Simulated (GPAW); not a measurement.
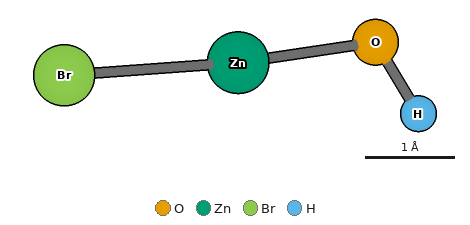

**Figure 1.** The input geometry (ball-and-stick view, seen at a tilt). Sticks mark near contacts.

**Run report: ZnHBrO, atomisation calculation**

- system: ZnHBrO
- method: PBE/plane waves, scalar-relativistic datasets (GPAW 26.7.0)

The geometry comes from this level: PBE0-D4/def2-TZVP.

**Input file (BrHOZn_atomise.py)**
```python
import numpy as np
from ase import Atoms
from ase.units import Bohr
from gpaw import GPAW, PW

# Geometry
positions_bohr = np.array(
              [[ -1.674675,   1.732501,  -0.709214],
               [  0.729434,  -0.265318,   0.476211],
               [  3.834254,  -2.559256,   2.121784],
               [ -2.784133,   0.977933,  -1.927143]])
molecule = Atoms(['O', 'Zn', 'Br', 'H'], positions=positions_bohr * Bohr)
molecule.center(vacuum=4.5)

# DFT calculator
dft = GPAW(mode={'name': 'pw', 'ecut': 400},
           maxiter=100,
           symmetry='off',
           xc='PBE',
           txt='BrHOZn.txt')
molecule.calc = dft

e = molecule.get_potential_energy()
e_mol = {'PBE': e}

# Spin-polarised atoms
e_atom = {}
for symbol in sorted(set(molecule.symbols)):
    atom = Atoms(symbol, cell=molecule.cell, pbc=molecule.pbc)
    atom.center()
    atom.calc = GPAW(mode={'name': 'pw', 'ecut': 400},
                     xc='PBE',
                     hund=True,
                     symmetry='off',
                     maxiter=150,
                     txt=f'{symbol}_atom.txt')
    e = atom.get_potential_energy()
    e_atom[symbol] = {'PBE': e}

atomisation = {xc: sum(e_atom[x][xc] for x in molecule.symbols) - e_mol[xc] for xc in e_mol}
for xc, de in atomisation.items():
    print(f'{xc:32} {de:9.3f} eV')
```

Run on 1 thread of Arm Neoverse V2, 24 GiB of memory available, shared host.

Command:
```bash
python3 BrHOZn_atomise.py
```

**Log**
```
PBE                                 10.700 eV
```

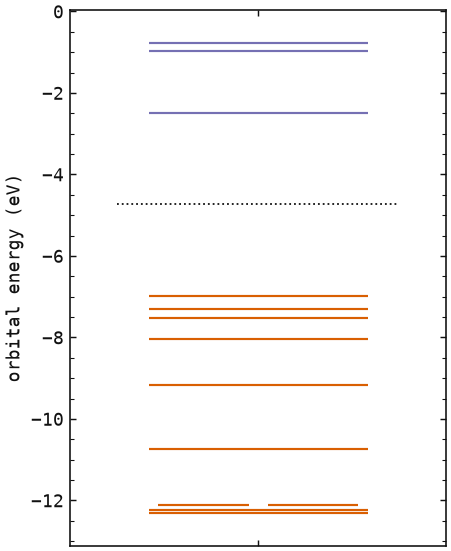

**Figure 2.** Orbital energies near the frontier; the dotted line parts filled from empty levels, and levels within 0.02 eV of each other stand side by side. Highest filled −6.98 eV, lowest empty −2.49 eV, 4.49 eV apart.

**Results in brief**

```json
{"quantity": "outcome", "value": "converged"}
{"quantity": "energy relative to the program's reference atoms", "value": "−12.3396 eV"}
{"quantity": "atomisation energy", "value": "10.700 eV"}
{"quantity": "HOMO", "value": "−6.98 eV"}
{"quantity": "LUMO", "value": "−2.49 eV"}
{"quantity": "dipole moment", "value": "1.39 D"}
{"quantity": "wall time", "value": "47 s"}
{"quantity": "peak memory", "value": "1.2 GiB"}
```
